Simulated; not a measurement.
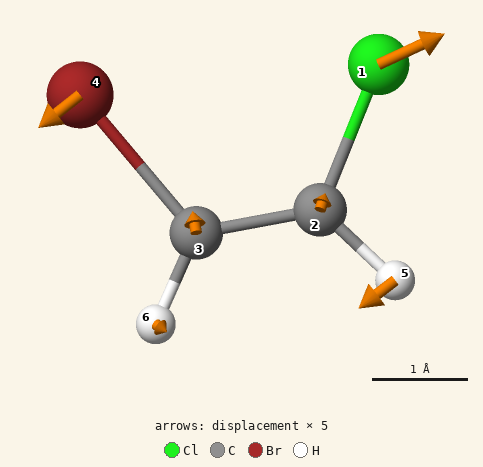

A relaxation of C2H2BrCl. The starting structure is drawn; orange arrows show the displacements, 5 times their true length. The two geometries are superimposed by the best rigid fit.

A ball-and-stick model, seen face on.

The run was meant to prepare an end point of a later path (torsion) calculation, from a guessed geometry; whether the relaxed structure still is that end point isn't judged here.

All numbers below come from RKS revPBE-D4/def2-SVP.

The input:
```yaml
crystal:
  periodic: [false, false, false]
  atoms:
    - { symbol: Cl, position_ang: [-0.7339, 1.3808, -1.4176] }
    - { symbol: C, position_ang: [0.2232, 0.4279, -0.4682] }
    - { symbol: C, position_ang: [-0.2882, -0.4182, 0.4234] }
    - { symbol: Br, position_ang: [-2.18925, -0.55119, 0.63559] }
    - { symbol: H, position_ang: [1.2804, 0.5676, -0.6976] }
    - { symbol: H, position_ang: [0.28548, -1.06905, 1.01955] }
basis:
  gaussian: { orbitals: def2-SVP }
hamiltonian:
  xc: revpbe
  dispersion: d4
relax:
  f_tol: 0.015
  max_steps: 40
```

Run as
```bash
dft run input.yaml --threads 1 --pin off --max-ram 2048MiB --backend cpu --events-out ev --progress --plain --runs-dir out
```

### Atoms of which element are displaced furthest, and by how much?

Chlorine: up to 0.15 Å, against 0.11 Å for bromine.

### What happened in the run?

The atom that moves furthest after the best rigid fit is Cl1 (0.15 Å). Largest moves by element: Cl 0.15 Å, Br 0.11 Å, H 0.10 Å, C 0.05 Å. Near-neighbour distances that change, for instance: Cl1–Br4 3.173 → 3.416 Å, Cl1–C2 1.651 → 1.729 Å, C3–H6 1.053 → 1.099 Å, C3–Br4 1.917 → 1.884 Å. Bond angles that change, for instance: C3–C2–H5 126.5° → 120.4°, C2–C3–Br4 119.9° → 124.7°, C2–C3–H6 124.3° → 120.6°. After 4 geometry steps the energy has fallen by 0.230 eV. The largest force component goes from 1.7 to 0.011 eV/Å. The run took 15 s on 1 thread of Arm Neoverse V1, with other jobs on the host, peak memory 0.12 GiB.
